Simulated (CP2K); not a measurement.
# CH5OPSi (SMILES O=C[SiH2]P), step by step, part 2 of 3

CP2K 2026.2. The steps go on from the part before.

### 3 A geometry optimisation at GFN0-xTB (run 2)

File molecule.xyz:

```xyz
9

O     -1.458194     0.189161    -1.385457
C     -0.274240     0.403820    -1.371020
Si     0.789490     0.406260     0.230660
P     -0.233630    -0.904260     1.741420
H      0.240336     0.674711    -2.320354
H      0.822450     1.777860     0.742450
H      2.110530    -0.139760    -0.062290
H     -0.489990    -1.943000     0.859210
H     -1.495690    -0.357060     1.557880
```

File mol.inp:

```
&GLOBAL
   PROJECT_NAME mol
   RUN_TYPE GEO_OPT
   PRINT_LEVEL LOW
&END GLOBAL

&FORCE_EVAL
   METHOD Quickstep
   &DFT
      &QS
         METHOD XTB
         EPS_DEFAULT 1.0E-10
         &XTB
            GFN_TYPE 0
            CHECK_ATOMIC_CHARGES F
         &END XTB
      &END QS
      &POISSON
         PERIODIC NONE
         POISSON_SOLVER ANALYTIC
      &END POISSON
      &SCF
         SCF_GUESS ATOMIC
         EPS_SCF 1.0E-06
         MAX_SCF 150
         ADDED_MOS 8
         &DIAGONALIZATION
            ALGORITHM STANDARD
         &END DIAGONALIZATION
         &MIXING
            METHOD DIRECT_P_MIXING
            ALPHA 0.4
         &END MIXING
         &SMEAR ON
            METHOD FERMI_DIRAC
            ELECTRONIC_TEMPERATURE [K] 300
         &END SMEAR
      &END SCF
      &PRINT
         &MOMENTS
            PERIODIC F
            REFERENCE COM
            MAX_MOMENT 1
         &END MOMENTS
         &MULLIKEN OFF
         &END MULLIKEN
         &HIRSHFELD OFF
         &END HIRSHFELD
      &END PRINT
   &END DFT
   &SUBSYS
      &CELL
         ABC 11.6 11.7 12.1
         PERIODIC NONE
      &END CELL
      &TOPOLOGY
         COORD_FILE_NAME molecule.xyz
         COORD_FILE_FORMAT XYZ
         &CENTER_COORDINATES
         &END CENTER_COORDINATES
      &END TOPOLOGY
   &END SUBSYS
&END FORCE_EVAL

&MOTION
   &GEO_OPT
      OPTIMIZER BFGS
      MAX_ITER 100
      MAX_FORCE 4.5E-04
      RMS_FORCE 3.0E-04
   &END GEO_OPT
   &PRINT
      &TRAJECTORY
         &EACH
            GEO_OPT 1
         &END EACH
      &END TRAJECTORY
      &FORCES ON
         &EACH
            GEO_OPT 1
         &END EACH
      &END FORCES
      &RESTART OFF
      &END RESTART
      &RESTART_HISTORY OFF
      &END RESTART_HISTORY
   &END PRINT
&END MOTION
```

Launch:

```
OMP_NUM_THREADS=1 cp2k.psmp -i mol.inp -o mol.out
```

Log:

```text
CP2K| version string:                                       CP2K version 2026.2
 CP2K| Input file name                                                   mol.inp

 GLOBAL| Basis set file name                                           BASIS_SET
 GLOBAL| Potential file name                                           POTENTIAL
 GLOBAL| Coordinate file name                                       molecule.xyz
 GLOBAL| Method name                                                        CP2K
 GLOBAL| Project name                                                        mol
 GLOBAL| Run type                                                        GEO_OPT
 GLOBAL| FFT library                                                       FFTW3
 GLOBAL| Diagonalization library                                       ScaLAPACK
 GLOBAL| Global print level                                                  LOW
 GLOBAL| Total number of message passing processes                             1
 GLOBAL| Number of threads for this process                                    1
 GLOBAL| CPU model name                                 Intel(R) Xeon(R) 6975P-C

 GENERATE|  Preliminary Number of Bonds generated:                             0
 GENERATE|  Achieved consistency in connectivity generation.

 TOTAL NUMBERS AND MAXIMUM NUMBERS

  Total number of            - Atomic kinds:                                   5
                             - Atoms:                                          9
                             - Shell sets:                                    20
                             - Shells:                                        20
                             - Primitive Cartesian functions:                140
                             - Cartesian basis functions:                     38
                             - Spherical basis functions:                     36

  Maximum angular momentum of the orbital basis functions:                     2
                        added MOs                                         8    0
                        --------------------------------------------------------
                        Smear method:                                FERMI_DIRAC
                        Electronic temperature [K]:                        300.0
                        Electronic temperature [a.u.]:                  9.50E-04
                        Accuracy threshold:                             1.00E-10
                        --------------------------------------------------------
                        No outer SCF

 BFGS| Use rational function optimization for step estimation:                NO
 BFGS| Use model Hessian for initial guess:                                  YES
 BFGS| Restart Hessian:                                                       NO
 BFGS| Trust radius:                                                       0.472

 *******************************************************************************
 ***                     STARTING GEOMETRY OPTIMIZATION                      ***
 ***                                   BFGS                                  ***
 *******************************************************************************
 EEQ| Molecular solver time[s]                                             0.000

 Extrapolation method: initial_guess

 Number of electrons:                                                         24
 Number of occupied orbitals:                                                 12
 Number of molecular orbitals:                                                20

 Number of orbital functions:                                                 36
 Number of independent orbital functions:                                     36

 Diagonalization                       Time:      0.00            -12.3706660973
  Core Hamiltonian energy:                                    -12.40390764037998
  Repulsive potential energy:                                   0.10428500304898
  SRB Correction energy:                                       -0.01254811200185
  Charge equilibration energy:                                 -0.06832241699503
  Dispersion energy:                                           -0.00272104299475
  Electronic entropic energy:                                  -0.00000000000000
  Fermi energy:                                                -0.33454685701933

  Total energy:                                               -12.37066609732078

 TB_DIPOLE| Dipole type                                             non-periodic
 TB_DIPOLE| Ref. Point [Bohr]      10.16425403      11.03226037      12.44282877
 TB_DIPOLE| Moment [a.u.]           0.70406477       0.12910252       0.18895544
 TB_DIPOLE| Moment [Debye]          1.78955397       0.32814584       0.48027677
 TB_DIPOLE| Derivative [a.u.]       0.00000000       0.00000000       0.00000000
 EEQ| Molecular solver time[s]                                             0.000
 EEQ| Molecular solver time[s]                                             0.000

 ENERGY| Total FORCE_EVAL ( QS ) energy [hartree]            -12.370666097320782

 OPT| **************************************************************************
 OPT| Step number                                                              0
 OPT| Optimization method                                                   BFGS
 OPT| Total energy [hartree]                                      -12.3706660973
 OPT| Used time [s]                                                        0.007
 OPT| **************************************************************************
 OPT| Estimated peak process memory [MiB]                                    188

[... 26 lines left out ...]
 TB_DIPOLE| Ref. Point [Bohr]      10.15467149      11.02475278      12.45277922
[... 61 lines left out ...]
  Total energy:                                               -12.37246632911783
[... 61 lines left out ...]
  Electronic entropic energy:                                  -0.00000000000000
[... 62 lines left out ...]
  Charge equilibration energy:                                 -0.06831483591537
[... 62 lines left out ...]
  Repulsive potential energy:                                   0.10857528593616
[... 44 lines left out ...]
 OPT| RMS gradient is converged                                               NO
[... 60 lines left out ...]
 OPT| Maximum gradient is converged                                           NO
[... 60 lines left out ...]
 OPT| RMS step size is converged                                              NO
[... 60 lines left out ...]
 OPT| Maximum step size is converged                                          NO
[... 53 lines left out ...]
 OPT| Total energy [hartree]                                      -12.3727534647
[... 54 lines left out ...]
 TB_DIPOLE| Moment [Debye]          1.33947103       0.06808466       1.03733301
[... 62 lines left out ...]
 TB_DIPOLE| Ref. Point [Bohr]      10.12912412      11.00901926      12.47473993
[... 61 lines left out ...]
  Total energy:                                               -12.37279184072233
[... 61 lines left out ...]
  Electronic entropic energy:                                  -0.00000000000000
[... 62 lines left out ...]
  Charge equilibration energy:                                 -0.06806234376054
[... 62 lines left out ...]
  Repulsive potential energy:                                   0.10835087629997
[... 44 lines left out ...]
 OPT| RMS gradient is converged                                               NO
[... 60 lines left out ...]
 OPT| Maximum gradient is converged                                           NO
[... 60 lines left out ...]
 OPT| RMS step size is converged                                              NO
[... 60 lines left out ...]
 OPT| Maximum step size is converged                                          NO
[... 53 lines left out ...]
 OPT| Total energy [hartree]                                      -12.3729722410
[... 54 lines left out ...]
 TB_DIPOLE| Moment [Debye]          1.16062230       0.22480393       1.07163936
[... 71 lines left out ...]
 OPT| RMS step size is converged                                              NO
[... 60 lines left out ...]
 OPT| Maximum step size is converged                                          NO
[... 53 lines left out ...]
 OPT| Total energy [hartree]                                      -12.3734305355
[... 54 lines left out ...]
 TB_DIPOLE| Moment [Debye]          0.99288389       0.40038061       0.98229190
[... 62 lines left out ...]
 TB_DIPOLE| Ref. Point [Bohr]       9.97478595      11.17686923      12.49752193
[... 61 lines left out ...]
  Total energy:                                               -12.37351133017376
[... 61 lines left out ...]
  Electronic entropic energy:                                  -0.00000000000000
[... 62 lines left out ...]
  Charge equilibration energy:                                 -0.06867325777927
[... 62 lines left out ...]
  Repulsive potential energy:                                   0.10929394825047
[... 44 lines left out ...]
 OPT| RMS gradient is converged                                               NO
[... 60 lines left out ...]
 OPT| Maximum gradient is converged                                           NO
[... 60 lines left out ...]
 OPT| RMS step size is converged                                              NO
[... 60 lines left out ...]
 OPT| Maximum step size is converged                                          NO
[... 53 lines left out ...]
 OPT| Total energy [hartree]                                      -12.3735893971
[... 54 lines left out ...]
 TB_DIPOLE| Moment [Debye]          0.89381524       0.46333484       0.94677602
[... 62 lines left out ...]
 TB_DIPOLE| Ref. Point [Bohr]       9.93208127      11.21704752      12.46753037
[... 61 lines left out ...]
  Total energy:                                               -12.37359490929739
[... 61 lines left out ...]
  Electronic entropic energy:                                  -0.00000000000000
[... 62 lines left out ...]
  Charge equilibration energy:                                 -0.06860636713989
[... 62 lines left out ...]
  Repulsive potential energy:                                   0.10992403212261
[... 44 lines left out ...]
 OPT| RMS gradient is converged                                              YES
[... 18 lines left out ...]
  Core Hamiltonian energy:                                    -12.41220576473767
  Repulsive potential energy:                                   0.10993091776115
  SRB Correction energy:                                       -0.01246907548775
  Charge equilibration energy:                                 -0.06860887403285
  Dispersion energy:                                           -0.00271256393174
  Electronic entropic energy:                                  -0.00000000000000
  Fermi energy:                                                -0.33446171788381

  Total energy:                                               -12.37359628494112

 TB_DIPOLE| Dipole type                                             non-periodic
 TB_DIPOLE| Ref. Point [Bohr]       9.92323893      11.22683514      12.46466976
 TB_DIPOLE| Moment [a.u.]           0.34346394       0.18201131       0.37329138
 TB_DIPOLE| Moment [Debye]          0.87299819       0.46262657       0.94881197
 TB_DIPOLE| Derivative [a.u.]       0.00000000       0.00000000       0.00000000
 EEQ| Molecular solver time[s]                                             0.000
 EEQ| Molecular solver time[s]                                             0.000

 ENERGY| Total FORCE_EVAL ( QS ) energy [hartree]            -12.373596284941119

 OPT| **************************************************************************
 OPT| Step number                                                             65
 OPT| Optimization method                                                   BFGS
 OPT| Total energy [hartree]                                      -12.3735962849
 OPT| Effective energy change [hartree]                            -0.0000000770
 OPT| Predicted energy change [hartree]                            -0.0000000577
 OPT| Scaling factor                                                0.0000000000
 OPT| Step size                                                     0.0025530596
 OPT| Trust radius                                                  0.4724315332
 OPT| Decrease in energy                                                     YES
 OPT| Used time [s]                                                        0.008
 OPT|
 OPT| Maximum step size                                             0.0025530596
 OPT| Convergence limit for maximum step size                       0.0030000000
 OPT| Maximum step size is converged                                         YES
 OPT|
 OPT| RMS step size                                                 0.0012056270
 OPT| Convergence limit for RMS step size                           0.0015000000
 OPT| RMS step size is converged                                             YES
 OPT|
 OPT| Maximum gradient                                              0.0000396591
 OPT| Convergence limit for maximum gradient                        0.0004500000
 OPT| Maximum gradient is converged                                          YES
 OPT|
 OPT| RMS gradient                                                  0.0000173083
 OPT| Convergence limit for RMS gradient                            0.0003000000
 OPT| RMS gradient is converged                                              YES
 OPT| **************************************************************************
 OPT| Estimated peak process memory after this step [MiB]                    189

 *******************************************************************************
 ***                    GEOMETRY OPTIMIZATION COMPLETED                      ***
 *******************************************************************************

 write_final_structure: Optimization converged, writing XYZ file gladly:
  mol-FINAL-1_65.xyz

 write_final_structure: Optimization converged, writing CIF file gladly:
  mol-FINAL-1_65.cif

 write_final_structure: Done!

                    Reevaluating energy at the minimum
 EEQ| Molecular solver time[s]                                             0.000

 Extrapolation method: ASPC

 Number of electrons:                                                         24
 Number of occupied orbitals:                                                 12
 Number of molecular orbitals:                                                20

 Number of orbital functions:                                                 36
 Number of independent orbital functions:                                     36

 Diagonalization                       Time:      0.00            -12.3735962849
  Core Hamiltonian energy:                                    -12.41220576473767
  Repulsive potential energy:                                   0.10993091776115
  SRB Correction energy:                                       -0.01246907548775
  Charge equilibration energy:                                 -0.06860887403285
  Dispersion energy:                                           -0.00271256393174
  Electronic entropic energy:                                  -0.00000000000000
  Fermi energy:                                                -0.33446171788381

  Total energy:                                               -12.37359628494112

 TB_DIPOLE| Dipole type                                             non-periodic
 TB_DIPOLE| Ref. Point [Bohr]       9.92323893      11.22683514      12.46466976
 TB_DIPOLE| Moment [a.u.]           0.34346394       0.18201131       0.37329138
 TB_DIPOLE| Moment [Debye]          0.87299819       0.46262657       0.94881197
 TB_DIPOLE| Derivative [a.u.]       0.00000000       0.00000000       0.00000000

 ENERGY| Total FORCE_EVAL ( QS ) energy [hartree]            -12.373596284941117

 MEMORY| Estimated peak process memory [MiB]                                 189

 -------------------------------------------------------------------------------
 -                                                                             -
 -                                T I M I N G                                  -
 -                                                                             -
 -------------------------------------------------------------------------------
 SUBROUTINE                       CALLS  ASD         SELF TIME        TOTAL TIME
                                MAXIMUM       AVERAGE  MAXIMUM  AVERAGE  MAXIMUM
 CP2K                                 1  1.0    0.003    0.003    0.556    0.556
 cp_geo_opt                           1  2.0    0.000    0.000    0.542    0.542
 geoopt_bfgs                          1  3.0    0.009    0.009    0.542    0.542
 cp_eval_at                          67  4.0    0.006    0.006    0.496    0.496
 qs_forces                           66  5.0    0.004    0.004    0.483    0.483
 qs_energies                         67  6.0    0.002    0.002    0.398    0.398
 init_scf_run                        67  7.0    0.001    0.001    0.198    0.198
 scf_env_initial_rho_setup           67  8.0    0.001    0.001    0.183    0.183
 wfi_extrapolate                     67  9.0    0.003    0.003    0.182    0.182
 build_gfn0_xtb_matrices            133  7.0    0.114    0.114    0.143    0.143
 dbcsr_multiply_generic             520 11.9    0.009    0.009    0.143    0.143
 cp_dbcsr_sm_fm_multiply            320 10.4    0.002    0.002    0.122    0.122
 cp_dbcsr_plus_fm_fm_t              200 10.0    0.001    0.001    0.100    0.100
 qs_energies_init_hamiltonians       67  7.0    0.000    0.000    0.082    0.082
 do_nonscf                           67  7.0    0.004    0.004    0.074    0.074
 -------------------------------------------------------------------------------

 -------------------------------------------------------------------------------
```

Run time: 1.4 s. Hardware: 1 thread of Intel Xeon 6975P-C (Granite Rapids), shared host; peak memory 0.19 GiB.

Steps, from the record of the run:

```
step  energy from the first frame kept (eV)  largest force (eV/Å)
   1                                 0.0000                0.3437
   4                                -0.0160                0.0922
   7                                -0.0179                0.0237
  10                                -0.0187                0.0487
  13                                -0.0199                0.0697
  16                                -0.0228                0.0807
  19                                -0.0244                0.0179
  22                                -0.0249                0.0499
  25                                -0.0259                0.0223
  28                                -0.0263                0.0290
  31                                -0.0268                0.0399
  34                                -0.0275                0.0351
  37                                -0.0283                0.0622
  40                                -0.0301                0.0821
  43                                -0.0326                0.1025
  46                                -0.0351                0.0819
  49                                -0.0373                0.1133
  52                                -0.0395                0.1434
  55                                -0.0407                0.0802
  58                                -0.0411                0.0321
  61                                -0.0413                0.0168
  64                                -0.0413                0.0049
  66                                -0.0413                0.0026
```

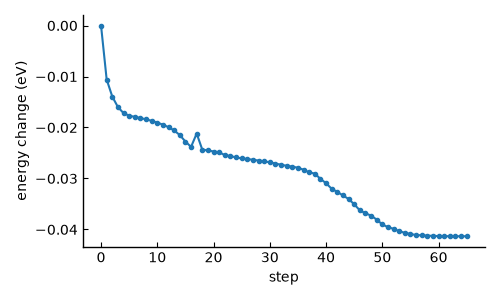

Energy along the run.

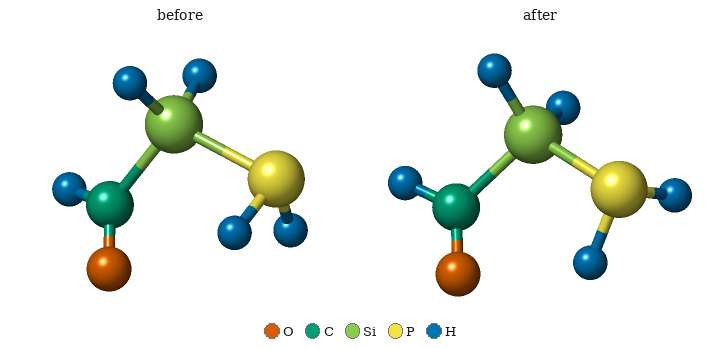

Before and after, at one scale.

After the run. Bond lengths: O1–C2 1.199 Å, C2–Si3 1.889 Å, Si3–P4 2.207 Å, C2–H5 1.128 Å, Si3–H6 1.446 Å, Si3–H7 1.444 Å, P4–H8 1.396 Å, P4–H9 1.401 Å. Some angles: O1–C2–Si3 125.6°, C2–Si3–P4 108.7°, O1–C2–H5 119.9°, Si3–C2–H5 114.5°, C2–Si3–H6 106.2°, C2–Si3–H7 106.7°, P4–Si3–H6 113.2°, P4–Si3–H7 114.4°, Si3–P4–H8 94.6°, Si3–P4–H9 92.2°.

(Continued in part 3 of 3.)
